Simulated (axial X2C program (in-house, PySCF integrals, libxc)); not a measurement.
**Run report: RfS⁺, relativistic diatomic calculation**

RfS⁺, single determinant with Ω = 1/2. Computed at this level: r2SCAN, two-component X2C with atomic mean-field Coulomb and Gaunt terms, Rf dyall-cv3z, S dyall-av3z (cores contracted) (axial X2C program (in-house, PySCF integrals, libxc)).

## The input
```
{"zs": [104, 16], "q": 1, "bas": ["dyall-cv3z", "dyall-av3z"], "levels": ["PBE0", "HF", "r2SCAN"], "cc": true, "r0": 2.34, "thr": -1.0, "nmax": 90, "npts": 10, "nst": 2, "ntry": 6}
```

The line is the task of a batch: nuclear charges, charge, bases, the levels to run, a first guess of the distance and further settings. This report covers r2SCAN with spin-orbit coupling. The log is that of the reference distance 2.185 Å.

Launched within a batch (the task file carries these settings):
```bash
python <driver script> task.json out
```

## Log
```
two-component X2C + atomic mean field  r2SCAN
basis functions 284  fitting functions 1280  grid points 5081
iter        total energy     max residual
   1     -39037.864198593     4.48e-01
   2     -39037.871545160     4.70e-03
   3     -39037.865742011     1.66e-02
   4     -39037.869315461     1.18e-02
   5     -39037.872234058     9.60e-04
   6     -39037.872255440     3.86e-04
   7     -39037.872259966     9.62e-05
   8     -39037.872260418     4.30e-05
   9     -39037.872260654     2.01e-05
  10     -39037.872260680     5.84e-06
  11     -39037.872260682     1.23e-06
converged
one-electron -53467.06908534  Coulomb 14717.21829451  exact exchange 0.00000000  xc functional -643.41020631  nuclear repulsion 402.99811395  atomic mean-field constant -47.60937748
```

## The points of the curve

```csv
R (Å),E (hartree),"dipole (D; origin at the first atom, positive when the second is positive)",highest filled (eV),lowest empty (eV)
2.054,−39037.861398,−2.09,−11.56,−9.83
2.119,−39037.869936,−2.25,−11.59,−9.90
2.185,−39037.872261,−2.39,−11.61,−9.97
2.261,−39037.869115,−2.51,−11.63,−10.06
2.338,−39037.861396,−2.59,−11.63,−10.15
```

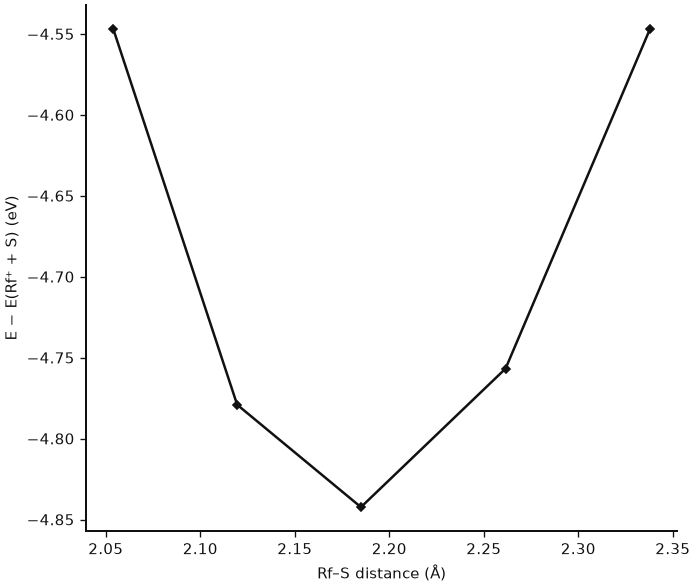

Energy at 5 bond lengths, for one set of occupations held fixed; the line joins the points. A polynomial of degree 3 through 5 points gives rₑ = 2.182 Å, ωₑ = 534.9 cm⁻¹ and Bₑ = 0.1241 cm⁻¹. The minimum lies 4.84 eV below Rf⁺ + S, each computed as one determinant at the same level.

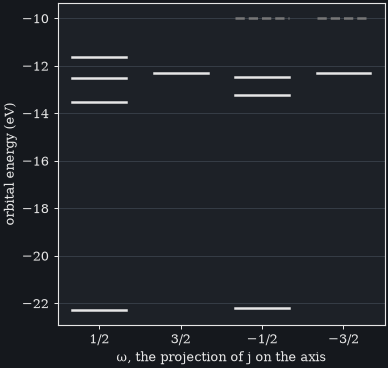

Orbital energies near the frontier at 2.19 Å, filled (solid) and empty (dashed). The highest filled spinor (1/2; 39 % Rf d, 31 % Rf s) lies at −11.61 eV, the lowest empty one (−1/2; 44 % Rf s, 30 % Rf d) at −9.97 eV.

## Results in brief

| quantity | value |
| --- | --- |
| outcome | converged |
| bond length rₑ | 2.182 Å |
| ωₑ | 534.9 cm⁻¹ |
| energy at the minimum | −39037.87227 hartree |
| depth below the fragments | 4.84 eV |
| hardware | 1 thread of Arm Neoverse V2, 24 GiB of memory available, shared host |
| wall time | 6.4 s |

## Remarks

To bear in mind: 5 of the 10 points asked for were kept.
